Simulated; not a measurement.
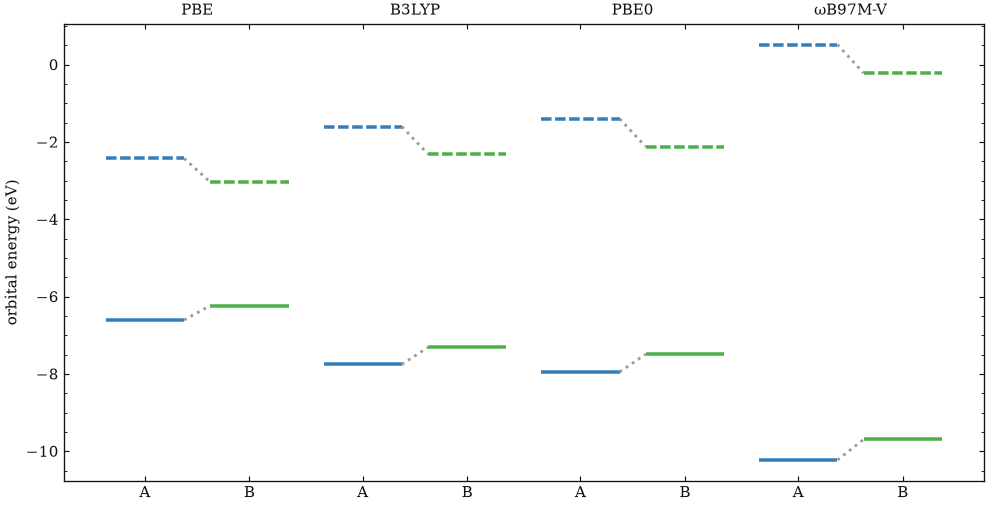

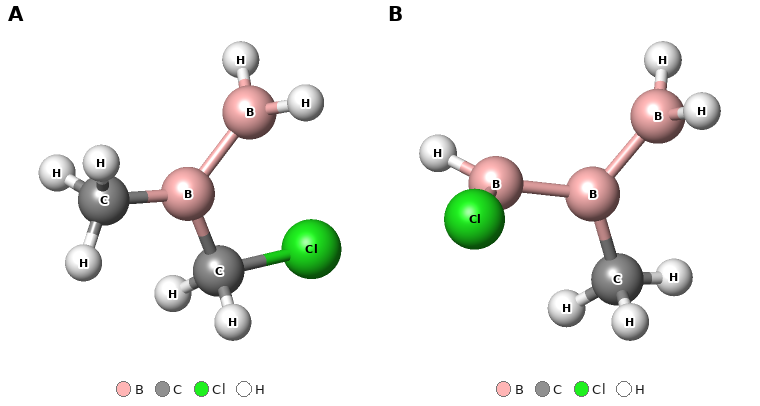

One change: A, C₂H₇B₂Cl (SMILES BB(C)CCl), becomes B, CH₆B₃Cl (SMILES BB(C)BCl). CH₂Cl (bound through C) on B is replaced by BHCl (bound through B). HOMO (solid) and LUMO (dashed) computed in def2-TZVPP at PBE0-D4/def2-TZVP geometries, both minima by their frequencies, gas phase. Empty levels above zero depend strongly on the basis.

> What does the change do to HOMO and LUMO?

PBE: the HOMO rises by 0.37 eV, the LUMO falls by 0.61 eV, and the separation goes from 4.18 to 3.20 eV. B3LYP: the HOMO rises by 0.44 eV, the LUMO falls by 0.71 eV, and the separation goes from 6.15 to 5.00 eV. PBE0: the HOMO rises by 0.46 eV, the LUMO falls by 0.72 eV, and the separation goes from 6.55 to 5.36 eV. ωB97M-V: the HOMO rises by 0.53 eV, the LUMO falls by 0.74 eV, and the separation goes from 10.75 to 9.47 eV.

> Do the functionals agree on the effect?

They agree on the direction for both levels; the HOMO shift lies between 0.37 and 0.53 eV and the LUMO shift between −0.74 and −0.61 eV, while the separations themselves differ by up to 6.6 eV between functionals.

Note: one conformer of each flexible molecule.
